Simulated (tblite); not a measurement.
# Geometry relaxation, with input and output: C8H11ClSi (part 1 of 3)

The run: geometry relaxation of C8H11ClSi. Method and program: GFN2-xTB geometry optimisation, gas phase (tblite 0.8.0).

It belongs to a series of runs on one base structure; here: constitutional isomer.

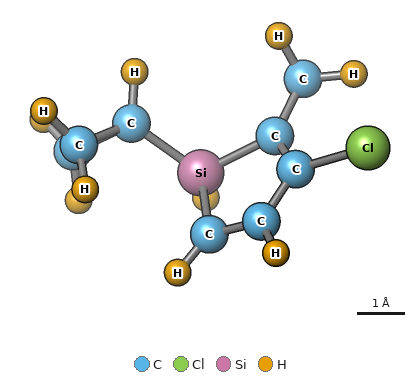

**Figure 1.** The input geometry (ball-and-stick view, seen at a tilt).

## Summary

- outcome: converged
- total energy: −787.4500 eV
- hardware: 1 CPU thread, shared host
- wall time: 7.1 s
- peak memory: 0.18 GiB

## Input file
```
{"job": {"kind": "relax", "xc": "GFN2-xTB", "basis": "xTB"}, "charge": 0, "multiplicity": 1}
C     -2.410400    -1.348600     0.610500
C     -1.662700    -0.142200     0.169600
C     -2.015800     1.107900     0.297500
Cl    -3.607200     1.503900     1.036600
C     -1.151900     2.103400    -0.175200
C     -0.015500     1.730100    -0.721800
Si     0.005600    -0.126800    -0.635500
C      1.359900    -0.773700     0.437900
C      2.676500    -0.948800    -0.332200
C      2.539000     0.078100     0.790400
H     -2.002100    -1.764200     1.556600
H     -2.321300    -2.095800    -0.221500
H     -3.505000    -1.183500     0.731500
H     -1.379600     3.197600    -0.127400
H      0.757600     2.377400    -1.125600
H     -0.046700    -0.731900    -1.942200
H      1.161100    -1.576700     1.181900
H      2.673400    -0.505300    -1.368000
H      3.218100    -1.875200    -0.163000
H      3.198900    -0.183300     1.656700
H      2.519100     1.174600     0.497300
```

The first line tells a small driver script what to run in tblite; the rest is the geometry in Å.

Command:
```bash
OMP_NUM_THREADS=1 python <driver script> task.json out
```

## Log
```
step      E/eV     max force
  0    -786.79834    3.634
  1    -787.15534    1.323
  2    -787.25184    0.635
  3    -787.29357    0.358
  4    -787.31360    0.454
  5    -787.33519    0.496
  6    -787.35491    0.359
  7    -787.36919    0.250
  8    -787.37841    0.189
  9    -787.38587    0.225
 10    -787.39264    0.204
 11    -787.39768    0.171
 12    -787.40099    0.177
 13    -787.40407    0.189
 14    -787.40784    0.175
 15    -787.41150    0.129
 16    -787.41419    0.099
 17    -787.41632    0.106
 18    -787.41859    0.118
 19    -787.42095    0.092
 20    -787.42284    0.079
 21    -787.42402    0.065
 22    -787.42489    0.069
 23    -787.42569    0.062
 24    -787.42631    0.050
 25    -787.42668    0.041
 26    -787.42696    0.038
 27    -787.42727    0.046
 28    -787.42762    0.048
 29    -787.42792    0.038
 30    -787.42813    0.029
 31    -787.42830    0.036
 32    -787.42847    0.031
 33    -787.42863    0.028
 34    -787.42874    0.025
 35    -787.42883    0.020
 36    -787.42892    0.022
 37    -787.42900    0.024
 38    -787.42908    0.024
 39    -787.42916    0.024
 40    -787.42924    0.023
 41    -787.42935    0.027
 42    -787.42952    0.034
 43    -787.42974    0.042
 44    -787.42997    0.042
 45    -787.43020    0.037
 46    -787.43042    0.040
 47    -787.43068    0.044
 48    -787.43097    0.060
 49    -787.43123    0.058
 50    -787.43141    0.034
 51    -787.43154    0.025
 52    -787.43166    0.027
 53    -787.43177    0.031
 54    -787.43186    0.024
 55    -787.43194    0.023
 56    -787.43202    0.025
 57    -787.43211    0.030
 58    -787.43221    0.033
 59    -787.43229    0.021
 60    -787.43234    0.017
 61    -787.43238    0.016
 62    -787.43242    0.020
 63    -787.43246    0.018
 64    -787.43249    0.012
 65    -787.43253    0.017
 66    -787.43259    0.022
 67    -787.43267    0.024
 68    -787.43273    0.017
 69    -787.43277    0.013
 70    -787.43280    0.012
 71    -787.43283    0.014
 72    -787.43286    0.014
 73    -787.43290    0.013
 74    -787.43292    0.012
 75    -787.43295    0.011
 76    -787.43297    0.015
 77    -787.43301    0.013
 78    -787.43304    0.013
 79    -787.43307    0.013
 80    -787.43310    0.012
 81    -787.43313    0.016
 82    -787.43318    0.018
 83    -787.43325    0.020
 84    -787.43332    0.017
 85    -787.43339    0.016
 86    -787.43345    0.021
 87    -787.43353    0.025
 88    -787.43362    0.024
 89    -787.43371    0.023
 90    -787.43380    0.027
 91    -787.43388    0.026
 92    -787.43401    0.021
 93    -787.43410    0.027
 94    -787.43425    0.026
 95    -787.43433    0.019
 96    -787.43439    0.018
 97    -787.43446    0.024
 98    -787.43457    0.034
 99    -787.43475    0.042
100    -787.43493    0.050
101    -787.43501    0.068
102    -787.43548    0.031
103    -787.43576    0.027
104    -787.43633    0.081
105    -787.43660    0.031
106    -787.43679    0.023
107    -787.43694    0.054
108    -787.43705    0.018
109    -787.43710    0.017
110    -787.43722    0.018
111    -787.43728    0.023
112    -787.43744    0.032
113    -787.43754    0.026
114    -787.43761    0.016
115    -787.43765    0.016
116    -787.43769    0.019
117    -787.43774    0.020
118    -787.43779    0.018
119    -787.43783    0.012
120    -787.43787    0.015
121    -787.43791    0.014
122    -787.43796    0.014
123    -787.43799    0.013
124    -787.43802    0.013
125    -787.43806    0.014
126    -787.43812    0.019
127    -787.43820    0.019
128    -787.43827    0.019
129    -787.43834    0.027
130    -787.43842    0.018
131    -787.43855    0.024
132    -787.43867    0.022
133    -787.43880    0.023
134    -787.43892    0.029
135    -787.43899    0.055
136    -787.43888    0.070
137    -787.43930    0.020
138    -787.43943    0.016
139    -787.43969    0.044
140    -787.43982    0.019
141    -787.43988    0.018
142    -787.44003    0.019
143    -787.44012    0.018
144    -787.44033    0.023
145    -787.44045    0.020
146    -787.44060    0.019
147    -787.44072    0.024
148    -787.44086    0.024
149    -787.44097    0.037
150    -787.44111    0.028
151    -787.44120    0.022
152    -787.44130    0.017
153    -787.44135    0.019
154    -787.44146    0.019
155    -787.44154    0.022
156    -787.44160    0.016
157    -787.44165    0.017
158    -787.44171    0.016
159    -787.44178    0.020
160    -787.44183    0.016
161    -787.44187    0.013
162    -787.44191    0.013
163    -787.44197    0.013
164    -787.44203    0.014
165    -787.44210    0.026
166    -787.44216    0.022
167    -787.44225    0.026
168    -787.44241    0.029
169    -787.44261    0.033
170    -787.44298    0.053
171    -787.44339    0.058
172    -787.44384    0.044
173    -787.44429    0.040
174    -787.44454    0.073
175    -787.44006    0.250
176    -787.44512    0.051
177    -787.44548    0.045
178    -787.44538    0.185
179    -787.44661    0.033
180    -787.44698    0.027
181    -787.44723    0.128
182    -787.44778    0.046
183    -787.44802    0.043
184    -787.44870    0.072
185    -787.44890    0.031
186    -787.44906    0.029
187    -787.44921    0.034
188    -787.44932    0.035
189    -787.44942    0.037
190    -787.44954    0.022
191    -787.44961    0.042
192    -787.44969    0.018
193    -787.44974    0.014
194    -787.44980    0.014
195    -787.44982    0.011
196    -787.44986    0.013
197    -787.44989    0.012
198    -787.44993    0.010
199    -787.44995    0.012
200    -787.44998    0.011
201    -787.45000    0.012
202    -787.45002    0.007
```

## Trajectory as extended XYZ (Å, eV, eV/Å), 23 of the 203 frames kept, from step=0 to step=202
```
21
Properties=species:S:1:pos:R:3:forces:R:3 step=0 energy=-786.79834
C    -2.4104   -1.3486    0.6105   -0.5790  -0.7770  -0.6110
C    -1.6627   -0.1422    0.1696   -0.1600  -1.8650   0.4930
C    -2.0158    1.1079    0.2975   -2.5300   0.5000   1.1080
Cl   -3.6072    1.5039    1.0366    0.8260   0.1890  -0.3790
C    -1.1519    2.1034   -0.1752   -0.1800   3.6250  -0.1740
C    -0.0155    1.7301   -0.7218    1.4730  -0.4410  -0.6970
Si    0.0056   -0.1268   -0.6355    0.3390  -0.1440  -0.2320
C     1.3599   -0.7737    0.4379    1.1660  -1.1220   0.7780
C     2.6765   -0.9488   -0.3322   -0.8720   1.2610  -0.1790
C     2.5390    0.0781    0.7904    1.2820   0.2700  -0.5450
H    -2.0021   -1.7642    1.5566   -0.2240   0.2220  -0.7160
H    -2.3213   -2.0958   -0.2215    0.0720   0.3040   0.9270
H    -3.5050   -1.1835    0.7315    0.7930   0.1550   0.1180
H    -1.3796    3.1976   -0.1274   -0.2330  -1.0270   0.2190
H     0.7576    2.3774   -1.1256   -0.4620   0.0340   0.1820
H    -0.0467   -0.7319   -1.9422   -0.0060  -0.3060  -0.5130
H     1.1611   -1.5767    1.1819   -0.0040   0.5540  -0.6920
H     2.6734   -0.5053   -1.3680    0.1920  -0.9200   1.1900
H     3.2181   -1.8752   -0.1630    0.0500   0.5000  -0.2140
H     3.1989   -0.1833    1.6567   -1.0900   0.5730  -0.5860
H     2.5191    1.1746    0.4973    0.1460  -1.5860   0.5250
21
Properties=species:S:1:pos:R:3:forces:R:3 step=9 energy=-787.38587
C    -2.4329   -1.3686    0.5873    0.0360   0.0710   0.0670
C    -1.6768   -0.1510    0.1880   -0.0420  -0.0410  -0.0390
C    -2.0673    1.1233    0.3105    0.0200  -0.0160  -0.0190
Cl   -3.5722    1.6132    1.0114   -0.0580   0.0260   0.0140
C    -1.1724    2.1691   -0.1769   -0.0920  -0.1100   0.0560
C    -0.0302    1.7408   -0.7220   -0.0280   0.0500  -0.0140
Si    0.0127   -0.1363   -0.6480    0.0220   0.0030   0.1170
C     1.4076   -0.8096    0.4241    0.0240  -0.0180  -0.0910
C     2.6995   -0.9514   -0.3312    0.1630   0.0240   0.0650
C     2.5892    0.0570    0.7693    0.0390  -0.0600  -0.1490
H    -2.0213   -1.7775    1.5089    0.0140   0.0450   0.1100
H    -2.3247   -2.1460   -0.1661   -0.0870   0.0650  -0.0800
H    -3.4851   -1.1477    0.7506   -0.0280  -0.0280  -0.0220
H    -1.4672    3.2039   -0.0778    0.0030  -0.0370   0.0050
H     0.7102    2.4127   -1.1139    0.0270   0.0990  -0.0350
H    -0.0340   -0.7758   -1.9708    0.0120  -0.0030   0.0190
H     1.1771   -1.5862    1.1428   -0.0020  -0.0180  -0.0680
H     2.6976   -0.5940   -1.3552    0.1280  -0.0360   0.1810
H     3.3096   -1.8337   -0.1868   -0.0300   0.0970   0.0550
H     3.1155   -0.1307    1.6991   -0.1130  -0.0520  -0.1390
H     2.5562    1.1055    0.5110   -0.0070  -0.0620  -0.0350
21
Properties=species:S:1:pos:R:3:forces:R:3 step=18 energy=-787.41859
C    -2.4496   -1.3589    0.6016    0.0390   0.0660   0.0170
C    -1.6866   -0.1487    0.1961    0.0370  -0.0250  -0.0780
C    -2.0852    1.1223    0.3122    0.0470  -0.0010   0.0050
Cl   -3.5903    1.6248    1.0053   -0.0690  -0.0240   0.0160
C    -1.1940    2.1664   -0.1723   -0.0630   0.0230   0.0530
C    -0.0458    1.7564   -0.7193   -0.0520   0.0380   0.0030
Si    0.0133   -0.1247   -0.6441   -0.0210  -0.0230   0.0020
C     1.4306   -0.8312    0.3731   -0.0180   0.0030  -0.0290
C     2.7525   -0.9707   -0.3297    0.0910   0.0550   0.0520
C     2.5916    0.0455    0.7513    0.0340  -0.0330  -0.0300
H    -2.0320   -1.7550    1.5256    0.0090  -0.0700   0.0530
H    -2.3627   -2.1276   -0.1625   -0.0040  -0.0240  -0.0020
H    -3.5011   -1.1391    0.7696   -0.0310   0.0520   0.0040
H    -1.4995    3.1962   -0.0618    0.0180   0.0200  -0.0360
H     0.6704    2.4567   -1.1124    0.0460  -0.0260  -0.0120
H    -0.0295   -0.7768   -1.9585   -0.0400   0.0170  -0.0540
H     1.1893   -1.6090    1.0865    0.0040  -0.0260  -0.0330
H     2.8172   -0.6143   -1.3487    0.0230  -0.0670   0.0710
H     3.3672   -1.8370   -0.1288   -0.0610   0.0110  -0.0300
H     3.0736   -0.1461    1.6995    0.0010   0.0650  -0.0220
H     2.5616    1.0877    0.4716    0.0090  -0.0310   0.0500
21
Properties=species:S:1:pos:R:3:forces:R:3 step=28 energy=-787.42762
C    -2.4501   -1.3513    0.6129    0.0030   0.0160   0.0060
C    -1.6801   -0.1489    0.1989    0.0290  -0.0220  -0.0310
C    -2.0901    1.1195    0.3154    0.0360  -0.0090  -0.0100
Cl   -3.6080    1.5958    1.0037   -0.0120   0.0110   0.0040
C    -1.2081    2.1709   -0.1696    0.0020   0.0110   0.0050
C    -0.0592    1.7625   -0.7173    0.0060   0.0030  -0.0070
Si    0.0135   -0.1198   -0.6557   -0.0080  -0.0170  -0.0140
C     1.4420   -0.8340    0.3456   -0.0220   0.0170   0.0170
C     2.7822   -0.9757   -0.3211    0.0110   0.0170   0.0040
C     2.5966    0.0424    0.7523    0.0070  -0.0190  -0.0140
H    -2.0379   -1.7588    1.5358    0.0150  -0.0200   0.0170
H    -2.3839   -2.1236   -0.1505    0.0090  -0.0070  -0.0030
H    -3.4964   -1.1084    0.7837   -0.0290   0.0040   0.0190
H    -1.5120    3.2023   -0.0671   -0.0100  -0.0100  -0.0060
H     0.6639    2.4552   -1.1124   -0.0010   0.0150   0.0000
H    -0.0571   -0.7515   -1.9822   -0.0130   0.0250   0.0010
H     1.1928   -1.6243    1.0426   -0.0080   0.0030   0.0140
H     2.8813   -0.6333   -1.3399    0.0060   0.0030   0.0100
H     3.3712   -1.8548   -0.1030   -0.0010   0.0200   0.0010
H     3.0630   -0.1313    1.7116   -0.0290  -0.0080  -0.0160
H     2.5677    1.0842    0.4704    0.0080  -0.0330   0.0040
21
Properties=species:S:1:pos:R:3:forces:R:3 step=37 energy=-787.42900
C    -2.4468   -1.3522    0.6192    0.0040   0.0000   0.0000
C    -1.6744   -0.1538    0.1965    0.0130  -0.0050  -0.0040
C    -2.0843    1.1146    0.3128    0.0040  -0.0010  -0.0050
Cl   -3.6028    1.5903    1.0006   -0.0170   0.0100   0.0130
C    -1.2071    2.1690   -0.1724   -0.0030   0.0080  -0.0090
C    -0.0563    1.7661   -0.7202    0.0000  -0.0070  -0.0020
Si    0.0146   -0.1173   -0.6651    0.0050  -0.0040  -0.0090
C     1.4391   -0.8338    0.3398   -0.0030   0.0090   0.0040
C     2.7842   -0.9779   -0.3175    0.0100   0.0090   0.0030
C     2.5937    0.0394    0.7542   -0.0040  -0.0080   0.0000
H    -2.0319   -1.7638    1.5397    0.0210   0.0040   0.0020
H    -2.3900   -2.1260   -0.1438    0.0000  -0.0030  -0.0040
H    -3.4910   -1.1026    0.7982   -0.0050  -0.0050   0.0070
H    -1.5198    3.1975   -0.0720    0.0040   0.0090   0.0000
H     0.6634    2.4632   -1.1148   -0.0090  -0.0030   0.0010
H    -0.0728   -0.7294   -1.9995    0.0120   0.0060   0.0090
H     1.1858   -1.6208    1.0397   -0.0100   0.0000  -0.0090
H     2.8927   -0.6318   -1.3339   -0.0030  -0.0040  -0.0040
H     3.3726   -1.8561   -0.0968   -0.0050  -0.0040   0.0030
H     3.0478   -0.1383    1.7181   -0.0100   0.0020  -0.0060
H     2.5744    1.0807    0.4712   -0.0050  -0.0140   0.0110
21
Properties=species:S:1:pos:R:3:forces:R:3 step=46 energy=-787.43042
C    -2.4294   -1.3542    0.6288    0.0070   0.0030  -0.0100
C    -1.6736   -0.1521    0.1855    0.0170   0.0010   0.0010
C    -2.0853    1.1157    0.3062    0.0090   0.0040  -0.0070
Cl   -3.5963    1.5904    1.0099   -0.0250   0.0030   0.0140
C    -1.2124    2.1721   -0.1828    0.0090   0.0150  -0.0080
C    -0.0610    1.7726   -0.7306    0.0160  -0.0010  -0.0020
Si    0.0137   -0.1092   -0.6812    0.0010  -0.0060  -0.0200
C     1.4288   -0.8341    0.3297   -0.0160   0.0010   0.0060
C     2.7807   -0.9820   -0.3123    0.0080   0.0110   0.0160
C     2.5831    0.0305    0.7631   -0.0320  -0.0020   0.0070
H    -1.9825   -1.7624    1.5362    0.0000   0.0060  -0.0030
H    -2.3911   -2.1292   -0.1342    0.0110   0.0000  -0.0130
H    -3.4704   -1.1131    0.8368    0.0100   0.0090   0.0160
H    -1.5193    3.2023   -0.0837   -0.0370   0.0020   0.0160
H     0.6554    2.4729   -1.1241    0.0040   0.0020  -0.0110
H    -0.0609   -0.7032   -2.0241   -0.0010  -0.0130   0.0120
H     1.1573   -1.6214    1.0223    0.0220  -0.0150   0.0000
H     2.9021   -0.6346   -1.3272   -0.0030   0.0050   0.0160
H     3.3630   -1.8633   -0.0872   -0.0080  -0.0080  -0.0010
H     3.0209   -0.1552    1.7335    0.0010  -0.0020  -0.0250
H     2.5683    1.0744    0.4897    0.0080  -0.0170  -0.0020
```

Hardware: one thread of Intel Xeon at 2.5 GHz. The machine was shared with other jobs.
